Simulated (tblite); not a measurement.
# C$_{2}$H$_{10}$N$_{2}$OSi$_{2}$: geometry relaxation (part 1 of 2)

C$_{2}$H$_{10}$N$_{2}$OSi$_{2}$, computed with GFN2-xTB geometry optimisation, gas phase (tblite 0.8.0).

It belongs to a series of runs on one base structure; here: H on Si replaced by NHCHO.

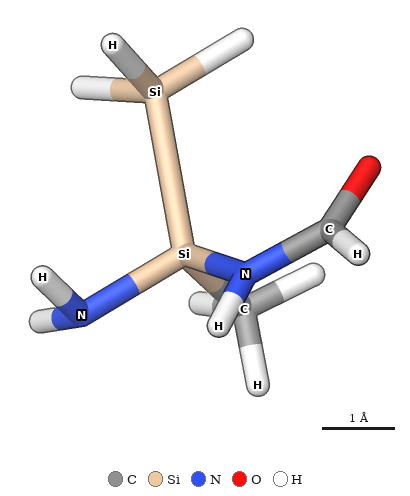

Fig. 1: The starting structure (stick view, seen at a tilt).

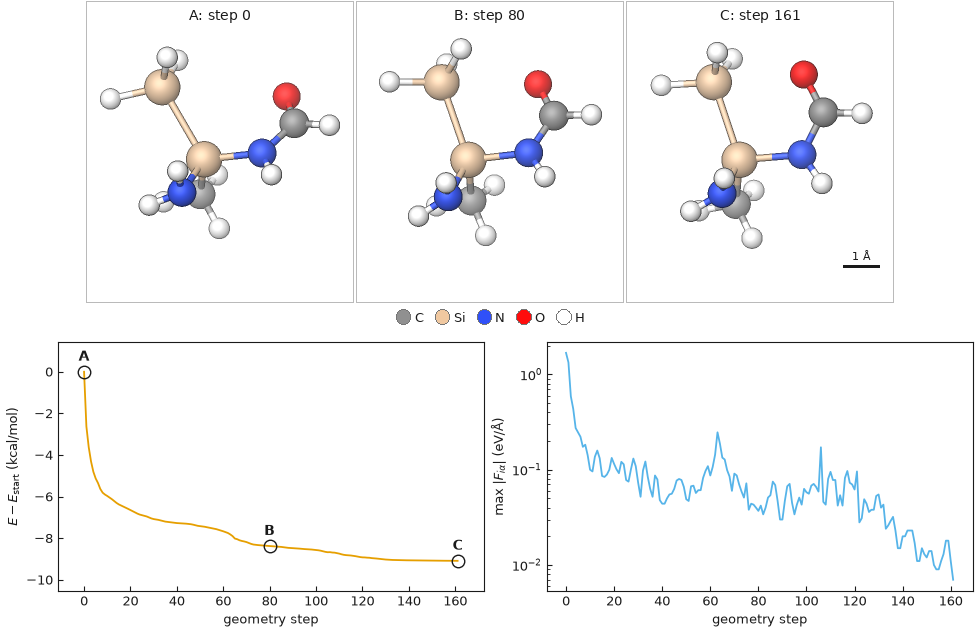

Fig. 2: Frames of the relaxation (ball-and-stick view, seen on its broad side) above the curves, on which the letters mark them (steps are counted from 0).

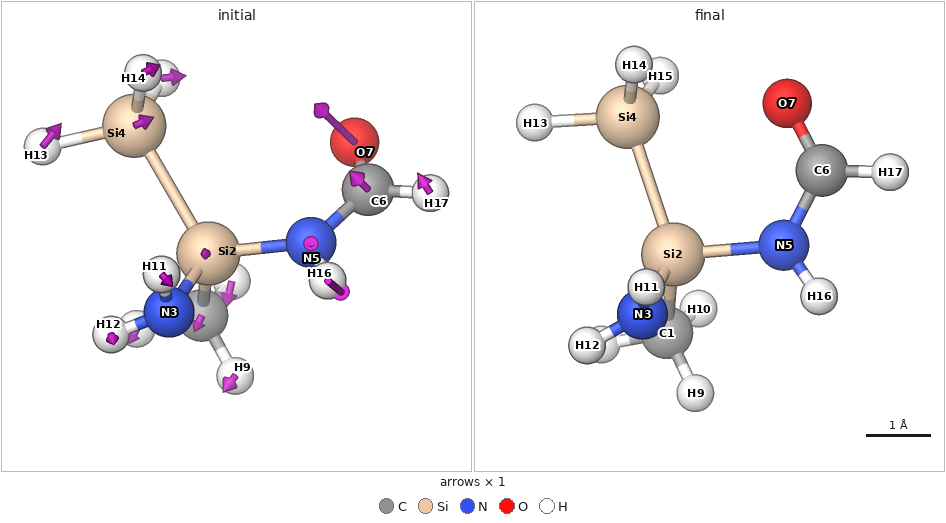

Fig. 3: Before (left) and after (right) the relaxation, at one scale (ball-and-stick view, seen on its broad side). The pink arrows give the displacements, at true length. O7 moves most after the best rigid fit: 1.34 Å. By element the largest moves are O 1.34 Å, H 0.92 Å, C 0.52 Å, Si 0.37 Å, N 0.31 Å. Among the contacts that change: Si2–N5 1.721 → 1.788 Å, C1–Si2 1.853 → 1.906 Å, Si2–Si4 2.354 → 2.312 Å, Si4–H15 1.496 → 1.458 Å. Among the angles that change: C1–Si2–Si4 108.6° → 119.6°, Si4–Si2–N5 115.0° → 104.7°, N3–Si2–Si4 112.4° → 121.8°. The energy falls by 9.09 kcal/mol in 161 geometry steps. The largest force component goes from 1.7 to 0.007 eV/Å. (Atoms are counted from 1 in the order of the input.)

These pictures come from the run below.

## Input file
```
{"job": {"kind": "relax", "xc": "GFN2-xTB", "basis": "xTB"}, "charge": 0, "multiplicity": 1}
C     -0.409500    -1.748200     0.728300
Si     0.187600    -0.284400    -0.238500
N      1.140200    -0.817300    -1.555200
Si     1.377900     1.137800     1.211300
N     -1.087900     0.469800    -1.113000
C     -2.047600     1.239500    -0.525700
O     -2.118900     1.530400     0.659000
H      0.413900    -2.296600     1.188900
H     -0.962500    -2.444100     0.087600
H     -1.098900    -1.440000     1.537800
H      1.616600    -0.021200    -1.970700
H      1.860200    -1.447500    -1.234200
H      2.619100     0.424300     1.638800
H      1.793200     2.355300     0.476300
H      0.610100     1.491300     2.446100
H     -1.116800     0.258000    -2.094200
H     -2.783600     1.604800    -1.252400
```

The first line tells a small driver script what to run in tblite; the rest is the geometry in Å.

Command:
```bash
OMP_NUM_THREADS=1 python <driver script> task.json out
```

## The program's output
```
step      E/eV     max force
  0    -619.49360    2.115
  1    -619.60754    1.373
  2    -619.65062    0.723
  3    -619.68044    0.506
  4    -619.70202    0.404
  5    -619.71596    0.296
  6    -619.72552    0.242
  7    -619.73787    0.227
  8    -619.74562    0.228
  9    -619.74957    0.207
 10    -619.75255    0.169
 11    -619.75581    0.118
 12    -619.75927    0.149
 13    -619.76318    0.166
 14    -619.76706    0.134
 15    -619.77017    0.117
 16    -619.77246    0.108
 17    -619.77461    0.097
 18    -619.77698    0.128
 19    -619.77947    0.151
 20    -619.78193    0.128
 21    -619.78438    0.113
 22    -619.78686    0.104
 23    -619.78931    0.127
 24    -619.79130    0.117
 25    -619.79258    0.089
 26    -619.79369    0.084
 27    -619.79525    0.125
 28    -619.79732    0.160
 29    -619.79931    0.144
 30    -619.80068    0.085
 31    -619.80150    0.077
 32    -619.80230    0.116
 33    -619.80355    0.131
 34    -619.80495    0.093
 35    -619.80595    0.073
 36    -619.80661    0.070
 37    -619.80725    0.100
 38    -619.80788    0.090
 39    -619.80853    0.064
 40    -619.80902    0.053
 41    -619.80930    0.050
 42    -619.80958    0.053
 43    -619.80989    0.062
 44    -619.81026    0.059
 45    -619.81071    0.065
 46    -619.81135    0.077
 47    -619.81233    0.092
 48    -619.81363    0.115
 49    -619.81475    0.090
 50    -619.81543    0.053
 51    -619.81597    0.064
 52    -619.81672    0.086
 53    -619.81771    0.086
 54    -619.81874    0.080
 55    -619.81959    0.089
 56    -619.82045    0.079
 57    -619.82168    0.084
 58    -619.82320    0.098
 59    -619.82471    0.111
 60    -619.82617    0.101
 61    -619.82802    0.135
 62    -619.82970    0.170
 63    -619.83262    0.325
 64    -619.83613    0.217
 65    -619.84131    0.142
 66    -619.84262    0.131
 67    -619.84490    0.103
 68    -619.84628    0.090
 69    -619.84732    0.090
 70    -619.84860    0.103
 71    -619.85046    0.099
 72    -619.85241    0.093
 73    -619.85376    0.079
 74    -619.85445    0.064
 75    -619.85491    0.077
 76    -619.85538    0.049
 77    -619.85579    0.050
 78    -619.85614    0.057
 79    -619.85649    0.061
 80    -619.85691    0.050
 81    -619.85730    0.043
 82    -619.85761    0.043
 83    -619.85788    0.043
 84    -619.85822    0.054
 85    -619.85873    0.057
 86    -619.85942    0.087
 87    -619.86014    0.088
 88    -619.86065    0.056
 89    -619.86094    0.040
 90    -619.86114    0.038
 91    -619.86140    0.062
 92    -619.86180    0.079
 93    -619.86233    0.076
 94    -619.86286    0.060
 95    -619.86322    0.038
 96    -619.86349    0.049
 97    -619.86375    0.056
 98    -619.86413    0.057
 99    -619.86463    0.066
100    -619.86514    0.064
101    -619.86575    0.077
102    -619.86661    0.085
103    -619.86778    0.083
104    -619.86902    0.082
105    -619.86978    0.064
106    -619.86962    0.213
107    -619.87042    0.053
108    -619.87068    0.047
109    -619.87167    0.106
110    -619.87271    0.123
111    -619.87415    0.108
112    -619.87526    0.108
113    -619.87585    0.058
114    -619.87620    0.077
115    -619.87659    0.054
116    -619.87724    0.092
117    -619.87802    0.098
118    -619.87896    0.080
119    -619.87989    0.092
120    -619.88047    0.078
121    -619.88062    0.134
122    -619.88110    0.033
123    -619.88133    0.032
124    -619.88207    0.055
125    -619.88242    0.048
126    -619.88289    0.042
127    -619.88344    0.044
128    -619.88396    0.054
129    -619.88454    0.064
130    -619.88501    0.081
131    -619.88538    0.050
132    -619.88565    0.052
133    -619.88589    0.029
134    -619.88604    0.034
135    -619.88620    0.035
136    -619.88632    0.035
137    -619.88643    0.025
138    -619.88652    0.020
139    -619.88660    0.020
140    -619.88667    0.024
141    -619.88677    0.025
142    -619.88691    0.027
143    -619.88707    0.024
144    -619.88718    0.025
145    -619.88724    0.021
146    -619.88727    0.014
147    -619.88730    0.013
148    -619.88733    0.016
149    -619.88736    0.016
150    -619.88739    0.015
151    -619.88742    0.014
152    -619.88746    0.016
153    -619.88748    0.012
154    -619.88750    0.012
155    -619.88752    0.013
156    -619.88754    0.013
157    -619.88757    0.017
158    -619.88761    0.024
159    -619.88765    0.025
160    -619.88769    0.015
161    -619.88772    0.008
```

## Trajectory as extended XYZ (Å, eV, eV/Å), 13 of the 162 frames kept, from step=0 to step=161
```
17
Properties=species:S:1:pos:R:3:forces:R:3 step=0 energy=-619.49360
C    -0.4095   -1.7482    0.7283   -0.8550  -0.9250   0.6680
Si    0.1876   -0.2844   -0.2385    0.7530   1.0290   1.6870
N     1.1402   -0.8173   -1.5552    0.8710   0.0010  -0.5500
Si    1.3779    1.1378    1.2113   -0.4660  -0.0670   0.2030
N    -1.0879    0.4698   -1.1130   -1.1270   0.8360   0.4750
C    -2.0476    1.2395   -0.5257    0.4000  -0.1540   0.4860
O    -2.1189    1.5304    0.6590    0.4480  -0.5740  -1.3930
H     0.4139   -2.2966    1.1889   -0.1740   0.0810  -0.0740
H    -0.9625   -2.4441    0.0876    0.1200   0.0270   0.2170
H    -1.0989   -1.4400    1.5378    0.4130  -0.1710  -0.4640
H     1.6166   -0.0212   -1.9707   -0.0130  -0.3340  -0.2840
H     1.8602   -1.4475   -1.2342    0.0470  -0.1650  -0.3020
H     2.6191    0.4243    1.6388   -0.2510   0.2570  -0.0950
H     1.7932    2.3553    0.4763    0.0260  -0.1310   0.2290
H     0.6101    1.4913    2.4461    0.4200  -0.0730  -0.5140
H    -1.1168    0.2580   -2.0942   -0.3830   0.2470  -0.1780
H    -2.7836    1.6048   -1.2524   -0.2280   0.1150  -0.1110
17
Properties=species:S:1:pos:R:3:forces:R:3 step=13 energy=-619.76318
C    -0.4431   -1.7908    0.7375    0.0050   0.0170  -0.0360
Si    0.2243   -0.2515   -0.1805   -0.0600  -0.0750   0.0110
N     1.1959   -0.8055   -1.5225   -0.0480   0.0030   0.0590
Si    1.3418    1.1929    1.2468   -0.0240  -0.0580  -0.0890
N    -1.0975    0.4745   -1.1268    0.0390   0.0200   0.0750
C    -2.0313    1.2332   -0.5392    0.0470  -0.0460  -0.0460
O    -2.0440    1.5017    0.6392    0.1180  -0.0550  -0.0140
H     0.3758   -2.3377    1.2009   -0.0530   0.0250  -0.0350
H    -0.9766   -2.4815    0.0872    0.0520   0.0650  -0.0070
H    -1.1258   -1.4963    1.5331    0.0580   0.0150  -0.1050
H     1.6272   -0.0895   -2.0930   -0.0220  -0.1590   0.0420
H     1.8778   -1.5210   -1.3183   -0.0520   0.0910  -0.0590
H     2.5847    0.5037    1.6432    0.0090   0.0180   0.0390
H     1.8152    2.4000    0.5585   -0.0300   0.0750   0.0150
H     0.6551    1.5631    2.4743   -0.0360   0.0480   0.0370
H    -1.1772    0.3054   -2.1194    0.0070   0.0160   0.1210
H    -2.8093    1.6112   -1.2310   -0.0100   0.0000  -0.0090
17
Properties=species:S:1:pos:R:3:forces:R:3 step=27 energy=-619.79525
C    -0.4429   -1.7878    0.6923   -0.0210  -0.0210   0.0150
Si    0.2698   -0.2488   -0.1657   -0.0020   0.0140  -0.0510
N     1.1693   -0.8722   -1.5182   -0.0220  -0.0320  -0.0110
Si    1.3122    1.2504    1.2617    0.0840   0.0240  -0.0050
N    -1.0407    0.4819   -1.1166   -0.0230   0.0170   0.0030
C    -1.9591    1.2209   -0.4954    0.0330   0.0170   0.0470
O    -1.9048    1.4786    0.6856   -0.0020   0.0310   0.0650
H     0.3356   -2.3632    1.1802    0.0460  -0.0160   0.0370
H    -0.9482   -2.4458   -0.0074   -0.0230  -0.0250  -0.0500
H    -1.1606   -1.4982    1.4509   -0.0440   0.0150   0.0430
H     1.5547   -0.2151   -2.1786    0.0580  -0.0410   0.0050
H     1.8393   -1.5998   -1.3329    0.0440   0.0370  -0.0230
H     2.5705    0.5979    1.6986   -0.0700   0.1010  -0.0200
H     1.7339    2.4981    0.5955   -0.0260  -0.0910   0.0130
H     0.5986    1.6310    2.4759   -0.0230  -0.0400  -0.0190
H    -1.1562    0.2900   -2.0976   -0.0030   0.0060  -0.0290
H    -2.7783    1.5940   -1.1385   -0.0050   0.0030  -0.0180
17
Properties=species:S:1:pos:R:3:forces:R:3 step=40 energy=-619.80902
C    -0.4514   -1.8004    0.6718   -0.0130  -0.0060   0.0080
Si    0.2965   -0.2735   -0.1850    0.0050  -0.0140   0.0200
N     1.1831   -0.9244   -1.5349    0.0000   0.0300  -0.0040
Si    1.2900    1.2579    1.2464   -0.0190   0.0000   0.0010
N    -1.0217    0.4979   -1.0960    0.0080  -0.0170  -0.0110
C    -1.9155    1.2429   -0.4436    0.0320   0.0060  -0.0160
O    -1.8278    1.5061    0.7344   -0.0140   0.0060  -0.0180
H     0.3096   -2.3757    1.1907   -0.0180   0.0050   0.0010
H    -0.9426   -2.4606   -0.0386    0.0150  -0.0060   0.0040
H    -1.1907   -1.4940    1.4052    0.0030  -0.0070   0.0090
H     1.5672   -0.2824   -2.2121    0.0140  -0.0250   0.0240
H     1.8711   -1.6294   -1.3243   -0.0100   0.0260  -0.0250
H     2.5786    0.7207    1.7277   -0.0050  -0.0130  -0.0250
H     1.6554    2.5053    0.5577   -0.0300   0.0090  -0.0040
H     0.5145    1.5867    2.4358    0.0070   0.0010   0.0000
H    -1.1713    0.3214   -2.0757    0.0000  -0.0120  -0.0070
H    -2.7520    1.6133   -1.0695    0.0240   0.0170   0.0440
```

Time and hardware: the GFN2-xTB geometry optimisation behind this (17 atoms in its input) took 1.9 s of wall time on one thread of Arm Neoverse N1, with a peak memory of 0.18 GiB. The host was shared, so the time is rough.
